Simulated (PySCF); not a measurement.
# C₃H₅ClO₂ (SMILES O=C(O)CCCl): what the fields show

```yaml
atoms:
  - { symbol: O, position_ang: [1.1551, -1.4916, -0.5481] }
  - { symbol: C, position_ang: [1.1573, -0.3630, -0.1456] }
  - { symbol: O, position_ang: [2.3216, 0.3282, 0.0888] }
  - { symbol: C, position_ang: [-0.0884, 0.4076, 0.2373] }
  - { symbol: C, position_ang: [-1.3576, -0.3954, 0.0165] }
  - { symbol: Cl, position_ang: [-2.8110, 0.5657, 0.4848] }
  - { symbol: H, position_ang: [2.5566, 0.8781, -0.6719] }
  - { symbol: H, position_ang: [-0.1135, 1.3502, -0.3364] }
  - { symbol: H, position_ang: [0.0120, 0.7122, 1.2924] }
  - { symbol: H, position_ang: [-1.4749, -0.6797, -1.0369] }
  - { symbol: H, position_ang: [-1.3572, -1.3123, 0.6191] }
```

Geometry: B3LYP-D3(BJ)/def2-SVP.

The calculation used PySCF 2.14.0, PBE0/pcSseg-1, SCF density, gas phase, non-relativistic.

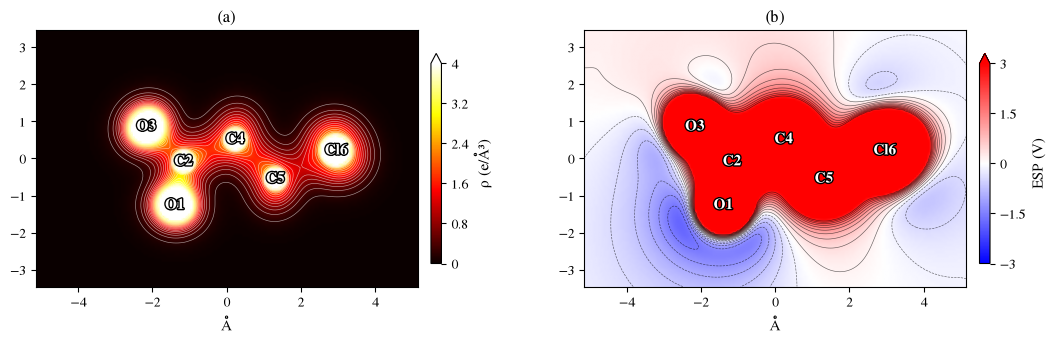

Figure 1. (a) total electron density; (b) electrostatic potential on the plane of atoms C2, C4 and C5.

**Interpret the plot.**

The section cuts through O, C and Cl sites.
C–O (1.20 Å): ρ is about 3.4 e/Å³ halfway.
C–C (1.51 Å): the density is about 1.7 e/Å³ at the midpoint.
C–Cl (1.80 Å): ρ at the midpoint is about 1.3 e/Å³.
C–O (1.37 Å): ρ is about 2.3 e/Å³ halfway, with its minimum of 2 e/Å³ about 0.5 Å from C.
In this plane, outside the dense part of the molecule, the potential is most negative (−1.8 V) near O1.

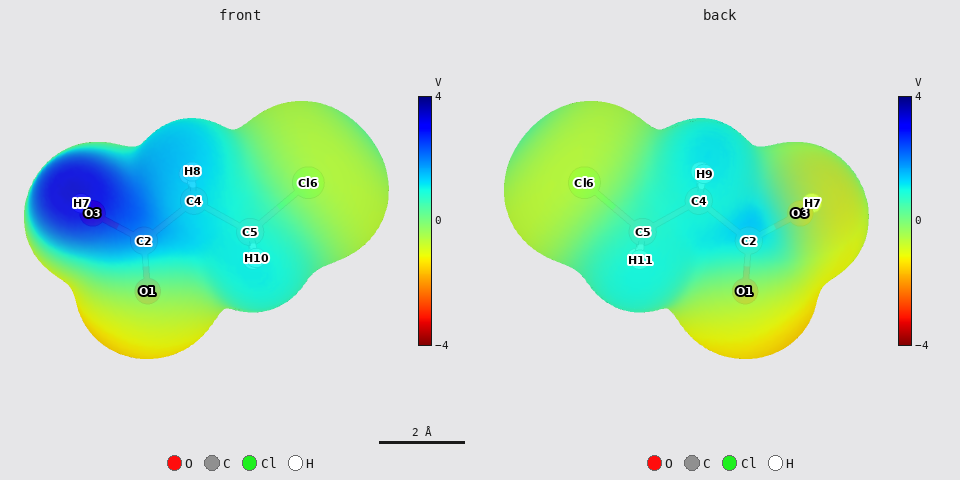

Figure 2. The electrostatic potential painted on the density surface at 0.002 e/bohr³, seen from the front and from behind; the colour scale runs from red (negative) to blue (positive).

**Which sites attract a positive test charge, and which a negative one?**

A positive charge is drawn to the negative regions and a negative charge to the positive ones. The most negative region (about −1.5 V) lies over O1, the most positive (about +3.1 V) over H7. Cl6 shows a σ-hole: about +0.2 V at the tip opposite its bond, against about −0.5 V on its flanks. O1 is a likely acceptor of a hydrogen bond.

**What dipole moment does the calculation give?**

Its dipole moment is 2.44 D.

Time and hardware: the PBE0/pcSseg-1 NMR shielding run behind this (11 atoms in its input) needed 13 s (wall time) on one thread of Arm Neoverse V1, with a peak memory of 0.68 GiB. The host was shared with other jobs.
